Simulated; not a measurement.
# Se on the Si site in Si: how the atoms around it move

Se on the Si site in Si, a crystal with space group Fd3̄m: neutral, in a supercell of 64 atoms. The atoms were relaxed with r²SCAN.

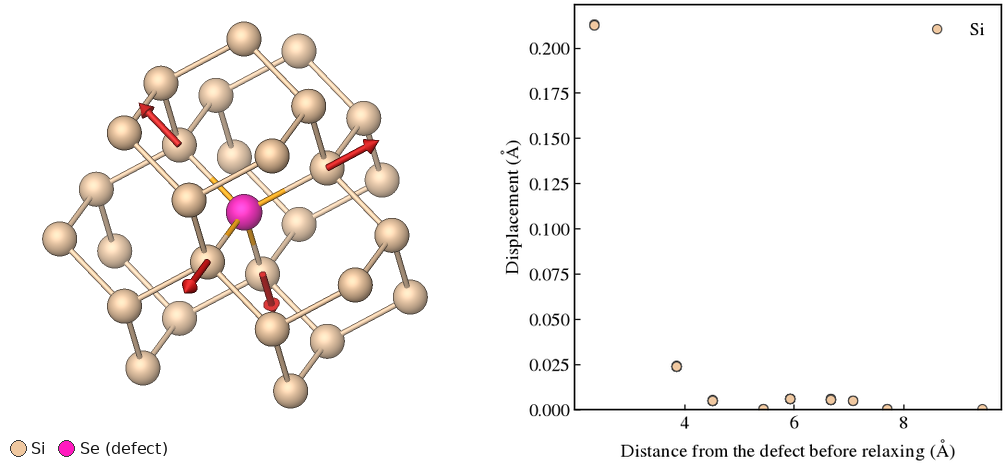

Left: the surroundings of the defect before relaxing, with arrows 7 times as long as the displacements. Right: how far each other atom moves.

The nearest neighbours of the Se atom are four Si. Their distance from it grows from 2.36 to 2.57 Å on average. The largest displacement of another atom is 0.21 Å; beyond 5.4 Å, half the shortest distance between a defect and its periodic image, no atom moves by more than 0.01 Å.

Run time: 28 s on 4 threads of Intel Xeon 6975P-C (Granite Rapids), shared host (relaxation of atoms, r2SCAN, Si63Se, 64 atoms, k-mesh 1×1×1, cutoff 500 eV).
